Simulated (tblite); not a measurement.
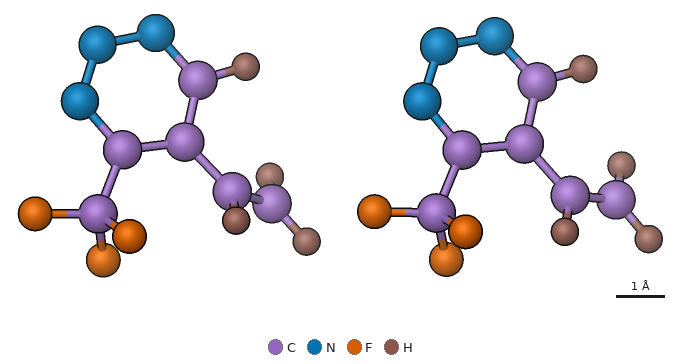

Two geometries of C6H4F3N3, drawn at one scale. One is the start of a relaxation, the other its converged end. A ball-and-stick model, seen at a tilt.

Computed with GFN2-xTB geometry optimisation, gas phase (tblite 0.8.0). 

Q: Which geometry has the lower energy?

A: The right one is the relaxed one. An H atom moves most after the best rigid fit: 0.41 Å. By element the largest moves are H 0.41 Å, F 0.16 Å, C 0.12 Å, N 0.12 Å. Some distances before and after: C–F 1.372 → 1.327 Å, C–N 1.362 → 1.324 Å, C–C 1.382 → 1.406 Å, C–C 1.350 → 1.328 Å. Among the angles between lasting bonds that change: C–C–N 124.5° → 122.2°. Over 55 geometry steps the energy falls by 0.208 eV.
